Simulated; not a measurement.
Molecular dynamics, with input and output: ZnHCl2 (part 1 of 4)

The run: molecular dynamics of ZnHCl2, multiplicity 2. Method and program: UKS revPBE/def2-SVP.

It belongs to a series of runs on one base structure; here: dynamics from the highest image of the converged band. Figures and captions count atoms from 1; the log counts them from 0 in places.

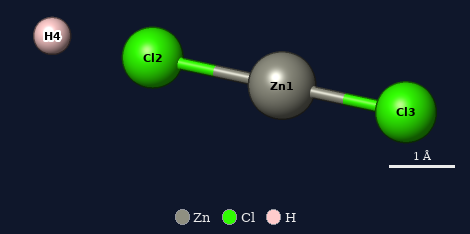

Fig. 1: The input geometry (ball-and-stick view, seen at a tilt; atoms are numbered from 1 in the order of the input). Sticks mark near contacts.

### Input file
```yaml
crystal:
  periodic: [false, false, false]
  atoms:
    - { symbol: Zn, position_ang: [-3.0e-06, 1.0e-06, 0.084471] }
    - { symbol: Cl, position_ang: [-3.3e-05, 6.0e-06, 2.322104] }
    - { symbol: Cl, position_ang: [-3.1e-05, 6.0e-06, -2.057413] }
    - { symbol: H, position_ang: [6.7e-05, -1.3e-05, 4.060838] }
magnetization:
  spin_polarized: true
  initial_magnetization: 1
basis:
  gaussian: { orbitals: def2-SVP }
hamiltonian:
  xc: revpbe
md:
  timestep: 0.5
  n_steps: 200
  ensemble: nve
  temperature: 300.0
  initial_velocities: maxwell_boltzmann
  seed: 2270
```

Run on 2 threads of Intel Xeon @ 2.50GHz (Skylake/Cascade Lake), 12 GiB of memory available, shared host.

Launched with:
```bash
dft run input.yaml --threads 2 --pin off --max-ram 3072MiB --backend cpu --events-out ev --progress --plain --runs-dir out
```

### Log
```
Engine: dft, x86_64-unknown-linux-gnu
Functional definition: revPBE
  parameter kappa = 1.245
  parameter beta = 0.06672455060314922
  exchange = pbe_x(kappa = kappa, mu = beta*pi^2/3)
  correlation = pbe_c(beta = beta)
806 factors; their error is unknown
mean field evaluation 1: about -73455.2147 eV, gradient 3.0e1 eV
mean field evaluation 2: about -73445.4429 eV, gradient 5.6e1 eV
mean field evaluation 4: about -73458.3723 eV, gradient 2.5e0 eV
mean field evaluation 8: about -73458.3795 eV, gradient 6.6e-2 eV
mean field evaluation 16: about -73458.3795 eV, gradient 1.7e-5 eV
mean field -73458.37950497 eV, -2699.5456549296 hartree, gradient 1.7e-5 eV, S^2 0.756594; 0 other end points of the search recorded, 0 dependent functions left out
the calculation of the forces begins
reference -73458.37956817 eV, -2699.5456572524 hartree; 33, 32 occupied and 39, 40 virtual orbitals, 806 factors
md step     0: t =     0.00 fs  T =   300.0 K  F+E_penalty+E_count = -73458.37950497 eV  E_kin = 0.077556 eV  conserved = -73458.30194897 eV  (30 SCF iters)
these checks for a lower state are left out or cut short: starts, cluster_reference, orbital_swaps, neighbouring_geometries, increment
806 factors; their error is unknown
mean field -73458.37948562 eV, -2699.5456542184 hartree, gradient 1.3e-5 eV, S^2 0.756586; 0 other end points of the search recorded, 0 dependent functions left out
the calculation of the forces begins
reference -73458.37954882 eV, -2699.5456565410 hartree; 33, 32 occupied and 39, 40 virtual orbitals, 806 factors
md step     1: t =     0.50 fs  T =   299.9 K  F+E_penalty+E_count = -73458.37948562 eV  E_kin = 0.077536 eV  conserved = -73458.30194947 eV  (25 SCF iters)
[... from here on the SCF iterations and repeated set-up lines of each step are left out, up to the last step ...]
md step     2: t =     1.00 fs  T =   299.0 K  F+E_penalty+E_count = -73458.37925883 eV  E_kin = 0.077309 eV  conserved = -73458.30194984 eV  (26 SCF iters)
md step     3: t =     1.50 fs  T =   297.3 K  F+E_penalty+E_count = -73458.37882088 eV  E_kin = 0.076871 eV  conserved = -73458.30195013 eV  (25 SCF iters)
md step     4: t =     2.00 fs  T =   294.8 K  F+E_penalty+E_count = -73458.37816939 eV  E_kin = 0.076219 eV  conserved = -73458.30195034 eV  (25 SCF iters)
md step     5: t =     2.50 fs  T =   291.5 K  F+E_penalty+E_count = -73458.37730340 eV  E_kin = 0.075353 eV  conserved = -73458.30195044 eV  (25 SCF iters)
md step     6: t =     3.00 fs  T =   287.3 K  F+E_penalty+E_count = -73458.37622346 eV  E_kin = 0.074273 eV  conserved = -73458.30195051 eV  (27 SCF iters)
md step     7: t =     3.50 fs  T =   282.3 K  F+E_penalty+E_count = -73458.37493141 eV  E_kin = 0.072981 eV  conserved = -73458.30195050 eV  (27 SCF iters)
md step     8: t =     4.00 fs  T =   276.5 K  F+E_penalty+E_count = -73458.37343060 eV  E_kin = 0.071480 eV  conserved = -73458.30195041 eV  (28 SCF iters)
md step     9: t =     4.50 fs  T =   269.9 K  F+E_penalty+E_count = -73458.37172580 eV  E_kin = 0.069776 eV  conserved = -73458.30195023 eV  (28 SCF iters)
md step    10: t =     5.00 fs  T =   262.5 K  F+E_penalty+E_count = -73458.36982356 eV  E_kin = 0.067873 eV  conserved = -73458.30195017 eV  (27 SCF iters)
md step    11: t =     5.50 fs  T =   254.5 K  F+E_penalty+E_count = -73458.36773135 eV  E_kin = 0.065782 eV  conserved = -73458.30194981 eV  (28 SCF iters)
md step    12: t =     6.00 fs  T =   245.7 K  F+E_penalty+E_count = -73458.36545890 eV  E_kin = 0.063510 eV  conserved = -73458.30194934 eV  (28 SCF iters)
md step    13: t =     6.50 fs  T =   236.2 K  F+E_penalty+E_count = -73458.36301752 eV  E_kin = 0.061069 eV  conserved = -73458.30194870 eV  (28 SCF iters)
md step    14: t =     7.00 fs  T =   226.2 K  F+E_penalty+E_count = -73458.36042059 eV  E_kin = 0.058473 eV  conserved = -73458.30194794 eV  (28 SCF iters)
md step    15: t =     7.50 fs  T =   215.6 K  F+E_penalty+E_count = -73458.35768356 eV  E_kin = 0.055737 eV  conserved = -73458.30194703 eV  (28 SCF iters)
md step    16: t =     8.00 fs  T =   204.5 K  F+E_penalty+E_count = -73458.35482428 eV  E_kin = 0.052878 eV  conserved = -73458.30194598 eV  (28 SCF iters)
md step    17: t =     8.50 fs  T =   193.1 K  F+E_penalty+E_count = -73458.35186317 eV  E_kin = 0.049918 eV  conserved = -73458.30194474 eV  (28 SCF iters)
md step    18: t =     9.00 fs  T =   181.3 K  F+E_penalty+E_count = -73458.34882353 eV  E_kin = 0.046880 eV  conserved = -73458.30194330 eV  (28 SCF iters)
md step    19: t =     9.50 fs  T =   169.4 K  F+E_penalty+E_count = -73458.34573168 eV  E_kin = 0.043790 eV  conserved = -73458.30194164 eV  (29 SCF iters)
md step    20: t =    10.00 fs  T =   157.3 K  F+E_penalty+E_count = -73458.34261718 eV  E_kin = 0.040677 eV  conserved = -73458.30193978 eV  (27 SCF iters)
md step    21: t =    10.50 fs  T =   145.3 K  F+E_penalty+E_count = -73458.33951283 eV  E_kin = 0.037575 eV  conserved = -73458.30193770 eV  (25 SCF iters)
md step    22: t =    11.00 fs  T =   133.5 K  F+E_penalty+E_count = -73458.33645466 eV  E_kin = 0.034519 eV  conserved = -73458.30193542 eV  (28 SCF iters)
md step    23: t =    11.50 fs  T =   122.0 K  F+E_penalty+E_count = -73458.33348155 eV  E_kin = 0.031549 eV  conserved = -73458.30193295 eV  (27 SCF iters)
md step    24: t =    12.00 fs  T =   111.0 K  F+E_penalty+E_count = -73458.33063486 eV  E_kin = 0.028705 eV  conserved = -73458.30193035 eV  (26 SCF iters)
md step    25: t =    12.50 fs  T =   100.7 K  F+E_penalty+E_count = -73458.32795763 eV  E_kin = 0.026030 eV  conserved = -73458.30192767 eV  (27 SCF iters)
md step    26: t =    13.00 fs  T =    91.2 K  F+E_penalty+E_count = -73458.32549362 eV  E_kin = 0.023569 eV  conserved = -73458.30192502 eV  (26 SCF iters)
md step    27: t =    13.50 fs  T =    82.6 K  F+E_penalty+E_count = -73458.32328600 eV  E_kin = 0.021364 eV  conserved = -73458.30192246 eV  (25 SCF iters)
md step    28: t =    14.00 fs  T =    75.3 K  F+E_penalty+E_count = -73458.32137586 eV  E_kin = 0.019456 eV  conserved = -73458.30191999 eV  (25 SCF iters)
md step    29: t =    14.50 fs  T =    69.2 K  F+E_penalty+E_count = -73458.31980109 eV  E_kin = 0.017883 eV  conserved = -73458.30191795 eV  (26 SCF iters)
md step    30: t =    15.00 fs  T =    64.5 K  F+E_penalty+E_count = -73458.31859405 eV  E_kin = 0.016678 eV  conserved = -73458.30191633 eV  (26 SCF iters)
md step    31: t =    15.50 fs  T =    61.4 K  F+E_penalty+E_count = -73458.31778097 eV  E_kin = 0.015865 eV  conserved = -73458.30191560 eV  (26 SCF iters)
md step    32: t =    16.00 fs  T =    59.8 K  F+E_penalty+E_count = -73458.31737891 eV  E_kin = 0.015464 eV  conserved = -73458.30191504 eV  (25 SCF iters)
md step    33: t =    16.50 fs  T =    59.9 K  F+E_penalty+E_count = -73458.31739723 eV  E_kin = 0.015482 eV  conserved = -73458.30191512 eV  (22 SCF iters)
md step    34: t =    17.00 fs  T =    61.6 K  F+E_penalty+E_count = -73458.31783550 eV  E_kin = 0.015920 eV  conserved = -73458.30191585 eV  (20 SCF iters)
md step    35: t =    17.50 fs  T =    64.9 K  F+E_penalty+E_count = -73458.31868379 eV  E_kin = 0.016767 eV  conserved = -73458.30191715 eV  (20 SCF iters)
md step    36: t =    18.00 fs  T =    69.6 K  F+E_penalty+E_count = -73458.31992317 eV  E_kin = 0.018004 eV  conserved = -73458.30191897 eV  (21 SCF iters)
md step    37: t =    18.50 fs  T =    75.8 K  F+E_penalty+E_count = -73458.32152620 eV  E_kin = 0.019605 eV  conserved = -73458.30192083 eV  (22 SCF iters)
md step    38: t =    19.00 fs  T =    83.3 K  F+E_penalty+E_count = -73458.32345981 eV  E_kin = 0.021536 eV  conserved = -73458.30192337 eV  (25 SCF iters)
md step    39: t =    19.50 fs  T =    91.9 K  F+E_penalty+E_count = -73458.32568440 eV  E_kin = 0.023758 eV  conserved = -73458.30192605 eV  (24 SCF iters)
md step    40: t =    20.00 fs  T =   101.5 K  F+E_penalty+E_count = -73458.32815732 eV  E_kin = 0.026228 eV  conserved = -73458.30192897 eV  (25 SCF iters)
md step    41: t =    20.50 fs  T =   111.8 K  F+E_penalty+E_count = -73458.33083350 eV  E_kin = 0.028902 eV  conserved = -73458.30193177 eV  (25 SCF iters)
md step    42: t =    21.00 fs  T =   122.8 K  F+E_penalty+E_count = -73458.33366792 eV  E_kin = 0.031733 eV  conserved = -73458.30193449 eV  (25 SCF iters)
md step    43: t =    21.50 fs  T =   134.1 K  F+E_penalty+E_count = -73458.33661637 eV  E_kin = 0.034679 eV  conserved = -73458.30193707 eV  (25 SCF iters)
md step    44: t =    22.00 fs  T =   145.8 K  F+E_penalty+E_count = -73458.33963679 eV  E_kin = 0.037697 eV  conserved = -73458.30193943 eV  (26 SCF iters)
md step    45: t =    22.50 fs  T =   157.6 K  F+E_penalty+E_count = -73458.34269008 eV  E_kin = 0.040749 eV  conserved = -73458.30194156 eV  (30 SCF iters)
md step    46: t =    23.00 fs  T =   169.4 K  F+E_penalty+E_count = -73458.34574071 eV  E_kin = 0.043797 eV  conserved = -73458.30194346 eV  (26 SCF iters)
md step    47: t =    23.50 fs  T =   181.1 K  F+E_penalty+E_count = -73458.34875700 eV  E_kin = 0.046812 eV  conserved = -73458.30194507 eV  (26 SCF iters)
md step    48: t =    24.00 fs  T =   192.5 K  F+E_penalty+E_count = -73458.35171136 eV  E_kin = 0.049765 eV  conserved = -73458.30194642 eV  (26 SCF iters)
md step    49: t =    24.50 fs  T =   203.6 K  F+E_penalty+E_count = -73458.35458013 eV  E_kin = 0.052633 eV  conserved = -73458.30194753 eV  (26 SCF iters)
md step    50: t =    25.00 fs  T =   214.3 K  F+E_penalty+E_count = -73458.35734349 eV  E_kin = 0.055395 eV  conserved = -73458.30194842 eV  (26 SCF iters)
md step    51: t =    25.50 fs  T =   224.5 K  F+E_penalty+E_count = -73458.35998521 eV  E_kin = 0.058036 eV  conserved = -73458.30194910 eV  (26 SCF iters)
md step    52: t =    26.00 fs  T =   234.2 K  F+E_penalty+E_count = -73458.36249237 eV  E_kin = 0.060543 eV  conserved = -73458.30194959 eV  (26 SCF iters)
md step    53: t =    26.50 fs  T =   243.3 K  F+E_penalty+E_count = -73458.36485509 eV  E_kin = 0.062905 eV  conserved = -73458.30194992 eV  (27 SCF iters)
md step    54: t =    27.00 fs  T =   251.9 K  F+E_penalty+E_count = -73458.36706630 eV  E_kin = 0.065116 eV  conserved = -73458.30195010 eV  (27 SCF iters)
md step    55: t =    27.50 fs  T =   259.8 K  F+E_penalty+E_count = -73458.36912145 eV  E_kin = 0.067171 eV  conserved = -73458.30195013 eV  (26 SCF iters)
md step    56: t =    28.00 fs  T =   267.2 K  F+E_penalty+E_count = -73458.37101841 eV  E_kin = 0.069068 eV  conserved = -73458.30195003 eV  (26 SCF iters)
md step    57: t =    28.50 fs  T =   273.9 K  F+E_penalty+E_count = -73458.37275733 eV  E_kin = 0.070807 eV  conserved = -73458.30194986 eV  (26 SCF iters)
md step    58: t =    29.00 fs  T =   280.0 K  F+E_penalty+E_count = -73458.37434039 eV  E_kin = 0.072391 eV  conserved = -73458.30194951 eV  (27 SCF iters)
md step    59: t =    29.50 fs  T =   285.6 K  F+E_penalty+E_count = -73458.37577204 eV  E_kin = 0.073823 eV  conserved = -73458.30194903 eV  (26 SCF iters)
md step    60: t =    30.00 fs  T =   290.5 K  F+E_penalty+E_count = -73458.37705884 eV  E_kin = 0.075110 eV  conserved = -73458.30194842 eV  (26 SCF iters)
md step    61: t =    30.50 fs  T =   295.0 K  F+E_penalty+E_count = -73458.37820963 eV  E_kin = 0.076262 eV  conserved = -73458.30194775 eV  (26 SCF iters)
md step    62: t =    31.00 fs  T =   299.0 K  F+E_penalty+E_count = -73458.37923534 eV  E_kin = 0.077288 eV  conserved = -73458.30194693 eV  (22 SCF iters)
md step    63: t =    31.50 fs  T =   302.5 K  F+E_penalty+E_count = -73458.38014960 eV  E_kin = 0.078204 eV  conserved = -73458.30194601 eV  (22 SCF iters)
md step    64: t =    32.00 fs  T =   305.7 K  F+E_penalty+E_count = -73458.38096859 eV  E_kin = 0.079024 eV  conserved = -73458.30194489 eV  (22 SCF iters)
md step    65: t =    32.50 fs  T =   308.6 K  F+E_penalty+E_count = -73458.38171117 eV  E_kin = 0.079768 eV  conserved = -73458.30194338 eV  (22 SCF iters)
md step    66: t =    33.00 fs  T =   311.2 K  F+E_penalty+E_count = -73458.38239988 eV  E_kin = 0.080458 eV  conserved = -73458.30194184 eV  (22 SCF iters)
md step    67: t =    33.50 fs  T =   313.8 K  F+E_penalty+E_count = -73458.38306027 eV  E_kin = 0.081120 eV  conserved = -73458.30194023 eV  (23 SCF iters)
md step    68: t =    34.00 fs  T =   316.4 K  F+E_penalty+E_count = -73458.38372145 eV  E_kin = 0.081783 eV  conserved = -73458.30193829 eV  (22 SCF iters)
md step    69: t =    34.50 fs  T =   319.1 K  F+E_penalty+E_count = -73458.38441693 eV  E_kin = 0.082481 eV  conserved = -73458.30193596 eV  (30 SCF iters)
md step    70: t =    35.00 fs  T =   322.0 K  F+E_penalty+E_count = -73458.38518478 eV  E_kin = 0.083252 eV  conserved = -73458.30193326 eV  (26 SCF iters)
md step    71: t =    35.50 fs  T =   325.5 K  F+E_penalty+E_count = -73458.38606808 eV  E_kin = 0.084138 eV  conserved = -73458.30193045 eV  (26 SCF iters)
md step    72: t =    36.00 fs  T =   329.5 K  F+E_penalty+E_count = -73458.38711452 eV  E_kin = 0.085187 eV  conserved = -73458.30192707 eV  (28 SCF iters)
md step    73: t =    36.50 fs  T =   334.4 K  F+E_penalty+E_count = -73458.38837797 eV  E_kin = 0.086455 eV  conserved = -73458.30192333 eV  (27 SCF iters)
md step    74: t =    37.00 fs  T =   340.4 K  F+E_penalty+E_count = -73458.38991783 eV  E_kin = 0.087999 eV  conserved = -73458.30191925 eV  (27 SCF iters)
md step    75: t =    37.50 fs  T =   347.7 K  F+E_penalty+E_count = -73458.39179915 eV  E_kin = 0.089884 eV  conserved = -73458.30191486 eV  (26 SCF iters)
md step    76: t =    38.00 fs  T =   356.6 K  F+E_penalty+E_count = -73458.39409224 eV  E_kin = 0.092182 eV  conserved = -73458.30191022 eV  (26 SCF iters)
md step    77: t =    38.50 fs  T =   367.3 K  F+E_penalty+E_count = -73458.39687169 eV  E_kin = 0.094966 eV  conserved = -73458.30190544 eV  (26 SCF iters)
md step    78: t =    39.00 fs  T =   380.3 K  F+E_penalty+E_count = -73458.40021467 eV  E_kin = 0.098314 eV  conserved = -73458.30190079 eV  (28 SCF iters)
md step    79: t =    39.50 fs  T =   395.7 K  F+E_penalty+E_count = -73458.40419776 eV  E_kin = 0.102301 eV  conserved = -73458.30189658 eV  (28 SCF iters)
md step    80: t =    40.00 fs  T =   413.9 K  F+E_penalty+E_count = -73458.40889237 eV  E_kin = 0.106999 eV  conserved = -73458.30189321 eV  (29 SCF iters)
md step    81: t =    40.50 fs  T =   435.0 K  F+E_penalty+E_count = -73458.41435778 eV  E_kin = 0.112466 eV  conserved = -73458.30189155 eV  (29 SCF iters)
md step    82: t =    41.00 fs  T =   459.3 K  F+E_penalty+E_count = -73458.42063074 eV  E_kin = 0.118738 eV  conserved = -73458.30189253 eV  (29 SCF iters)
md step    83: t =    41.50 fs  T =   486.7 K  F+E_penalty+E_count = -73458.42771171 eV  E_kin = 0.125814 eV  conserved = -73458.30189748 eV  (28 SCF iters)
md step    84: t =    42.00 fs  T =   516.9 K  F+E_penalty+E_count = -73458.43554626 eV  E_kin = 0.133638 eV  conserved = -73458.30190809 eV  (28 SCF iters)
md step    85: t =    42.50 fs  T =   549.6 K  F+E_penalty+E_count = -73458.44400195 eV  E_kin = 0.142076 eV  conserved = -73458.30192635 eV  (28 SCF iters)
md step    86: t =    43.00 fs  T =   583.7 K  F+E_penalty+E_count = -73458.45284138 eV  E_kin = 0.150887 eV  conserved = -73458.30195455 eV  (28 SCF iters)
md step    87: t =    43.50 fs  T =   617.7 K  F+E_penalty+E_count = -73458.46169354 eV  E_kin = 0.159699 eV  conserved = -73458.30199442 eV  (28 SCF iters)
md step    88: t =    44.00 fs  T =   649.8 K  F+E_penalty+E_count = -73458.47003114 eV  E_kin = 0.167984 eV  conserved = -73458.30204696 eV  (29 SCF iters)
md step    89: t =    44.50 fs  T =   677.1 K  F+E_penalty+E_count = -73458.47716358 eV  E_kin = 0.175053 eV  conserved = -73458.30211099 eV  (28 SCF iters)
md step    90: t =    45.00 fs  T =   696.6 K  F+E_penalty+E_count = -73458.48226396 eV  E_kin = 0.180082 eV  conserved = -73458.30218171 eV  (28 SCF iters)
md step    91: t =    45.50 fs  T =   704.8 K  F+E_penalty+E_count = -73458.48445088 eV  E_kin = 0.182202 eV  conserved = -73458.30224856 eV  (28 SCF iters)
md step    92: t =    46.00 fs  T =   698.8 K  F+E_penalty+E_count = -73458.48294820 eV  E_kin = 0.180652 eV  conserved = -73458.30229595 eV  (27 SCF iters)
md step    93: t =    46.50 fs  T =   677.0 K  F+E_penalty+E_count = -73458.47732372 eV  E_kin = 0.175020 eV  conserved = -73458.30230367 eV  (28 SCF iters)
md step    94: t =    47.00 fs  T =   640.3 K  F+E_penalty+E_count = -73458.46778136 eV  E_kin = 0.165528 eV  conserved = -73458.30225325 eV  (27 SCF iters)
md step    95: t =    47.50 fs  T =   592.9 K  F+E_penalty+E_count = -73458.45541597 eV  E_kin = 0.153279 eV  conserved = -73458.30213676 eV  (27 SCF iters)
md step    96: t =    48.00 fs  T =   542.8 K  F+E_penalty+E_count = -73458.44229122 eV  E_kin = 0.140322 eV  conserved = -73458.30196900 eV  (27 SCF iters)
md step    97: t =    48.50 fs  T =   500.5 K  F+E_penalty+E_count = -73458.43118634 eV  E_kin = 0.129397 eV  conserved = -73458.30178973 eV  (27 SCF iters)
md step    98: t =    49.00 fs  T =   477.0 K  F+E_penalty+E_count = -73458.42497097 eV  E_kin = 0.123315 eV  conserved = -73458.30165549 eV  (27 SCF iters)
md step    99: t =    49.50 fs  T =   480.2 K  F+E_penalty+E_count = -73458.42575356 eV  E_kin = 0.124137 eV  conserved = -73458.30161606 eV  (24 SCF iters)
md step   100: t =    50.00 fs  T =   512.4 K  F+E_penalty+E_count = -73458.43414491 eV  E_kin = 0.132455 eV  conserved = -73458.30168947 eV  (21 SCF iters)
md step   101: t =    50.50 fs  T =   569.2 K  F+E_penalty+E_count = -73458.44899553 eV  E_kin = 0.147144 eV  conserved = -73458.30185193 eV  (27 SCF iters)
md step   102: t =    51.00 fs  T =   641.0 K  F+E_penalty+E_count = -73458.46774940 eV  E_kin = 0.165699 eV  conserved = -73458.30205029 eV  (27 SCF iters)
md step   103: t =    51.50 fs  T =   715.7 K  F+E_penalty+E_count = -73458.48723919 eV  E_kin = 0.185011 eV  conserved = -73458.30222834 eV  (27 SCF iters)
md step   104: t =    52.00 fs  T =   782.2 K  F+E_penalty+E_count = -73458.50454931 eV  E_kin = 0.202202 eV  conserved = -73458.30234681 eV  (27 SCF iters)
md step   105: t =    52.50 fs  T =   832.6 K  F+E_penalty+E_count = -73458.51762519 eV  E_kin = 0.215231 eV  conserved = -73458.30239391 eV  (27 SCF iters)
md step   106: t =    53.00 fs  T =   863.0 K  F+E_penalty+E_count = -73458.52549024 eV  E_kin = 0.223111 eV  conserved = -73458.30237876 eV  (28 SCF iters)
md step   107: t =    53.50 fs  T =   873.5 K  F+E_penalty+E_count = -73458.52813917 eV  E_kin = 0.225818 eV  conserved = -73458.30232123 eV  (27 SCF iters)
md step   108: t =    54.00 fs  T =   866.5 K  F+E_penalty+E_count = -73458.52625834 eV  E_kin = 0.224016 eV  conserved = -73458.30224200 eV  (27 SCF iters)
md step   109: t =    54.50 fs  T =   846.2 K  F+E_penalty+E_count = -73458.52091771 eV  E_kin = 0.218760 eV  conserved = -73458.30215742 eV  (28 SCF iters)
md step   110: t =    55.00 fs  T =   817.1 K  F+E_penalty+E_count = -73458.51331878 eV  E_kin = 0.211241 eV  conserved = -73458.30207775 eV  (28 SCF iters)
md step   111: t =    55.50 fs  T =   783.8 K  F+E_penalty+E_count = -73458.50462806 eV  E_kin = 0.202619 eV  conserved = -73458.30200858 eV  (28 SCF iters)
```

Time and hardware: the revPBE/def2-SVP dynamics run behind this (4 atoms in its input) took 7.4 min of wall time on 2 threads of Intel Xeon Platinum 8259CL (Skylake/Cascade Lake). The machine was shared, and the program was a development build.
